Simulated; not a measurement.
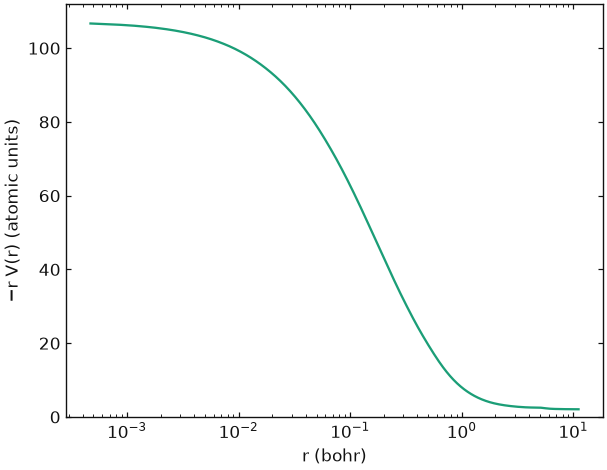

Bh²⁺ (Z = 107, 105 electrons) in the configuration [Rn] 5f14 6d4 7s1. Computed with the in-house radial solver: scalar-relativistic Kohn-Sham, XLYP, spin-unpolarised, spherical densities, finite nucleus.

The plot shows the screened charge −r V(r) of the Kohn-Sham potential.

**Read the plot.**

Close to the nucleus it reaches 107, near the nuclear charge 107; inside the finite nucleus, left of the plot, it would fall to zero. It falls through 54.5, midway between the nuclear and the ionic charge, at r = 0.13 bohr, and stands at 2.06 at the end of the plot (r = 11 bohr); the net charge is +2. The exact potential would level off one unit above the net charge.

Time and hardware: the run behind this took 0.2 s of wall time on one thread (processor not recorded).
